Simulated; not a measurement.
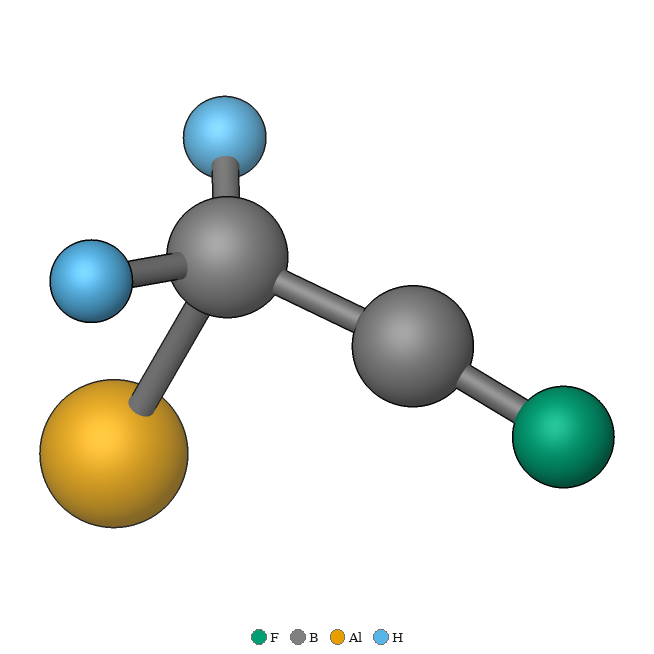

Every bond is drawn as one stick, whatever its order.

What does the picture show?

It has 6 atoms: 1 aluminium, 2 boron, 1 fluorine and 2 hydrogen (AlB2FH2). The point group is Cs. Coordination, clear cases only: 1 B linear.

The parts below concern this one geometry. Atoms keep their numbers from picture to picture. The geometry was computed by an optimisation with PBE0-D4/def2-TZVP. No frequency run is at hand to confirm it as a minimum.

## Geometry

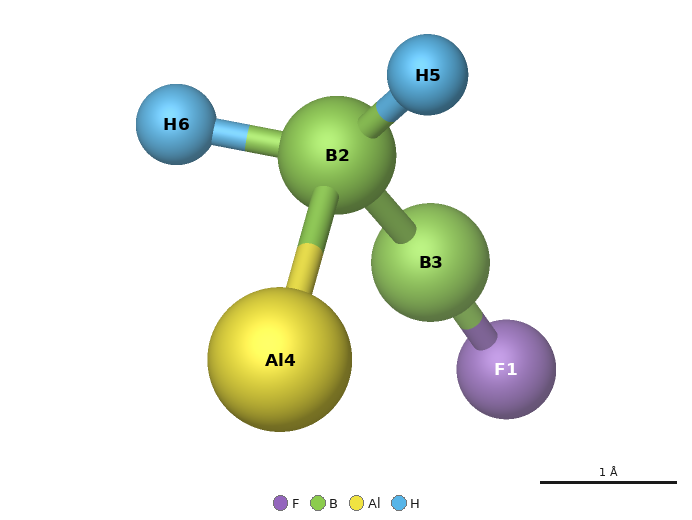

Numbered structure. No frequency run is at hand to confirm it as a minimum.

Give the bond lengths.

```tsv
bond	length (Å)
F1–B3	1.279
B2–B3	1.526
B2–Al4	2.164
B2–H5	1.210
B2–H6	1.210
```

## Electronic properties

No frequency run is at hand to confirm it as a minimum. Method: RKS PBE0-D4/def2-TZVPP.

Predict the main results.

- HOMO energy (Kohn–Sham orbital): −5.26 eV
- LUMO energy (Kohn–Sham orbital): −1.62 eV
- HOMO–LUMO gap: 3.65 eV

## Dipole moment

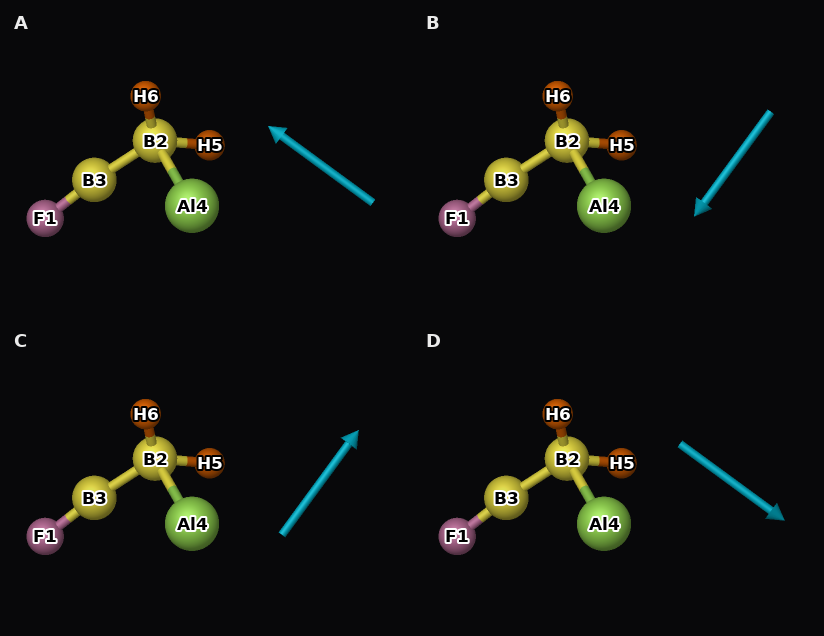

The same molecule four times, each with an arrow. No frequency run is at hand to confirm it as a minimum. Method: RKS PBE0-D4/def2-TZVP.

**Which arrow points along the dipole moment, from the negative to the positive end?**

B. The dipole moment is 1.20 D; it points from the side of H5, H6 to the side of F1 (the outermost atoms at the two ends).

## Charges

The questions are on Mulliken charges. No frequency run is at hand to confirm it as a minimum. Level of theory: RKS PBE0-D4/def2-TZVP.

**Which atom carries the highest charge (most positive or least negative)?**

B3 (0.43 e).

**And the lowest?**

B2 (−0.51 e).

Give the Mulliken charges atom by atom.

```csv
atom,value (e)
F1,−0.17
B2,−0.51
B3,0.43
Al4,0.16
H5,0.05
H6,0.05
```

Mulliken values depend strongly on the basis set and can even reverse the polarity of a bond.

Wall-clock times with 6 atoms in the input: PBE0-D4/def2-TZVPP, 1.9 s; PBE0-D4/def2-TZVP, 18 s. They ran on 2 threads of Arm Neoverse V1. Launch command: `dft run in.yaml --threads 2 --pin off --events-out ev --progress --plain --max-ram 4352MiB`. Each time covers all that its run computed. The hosts were shared, and the program was a development build.
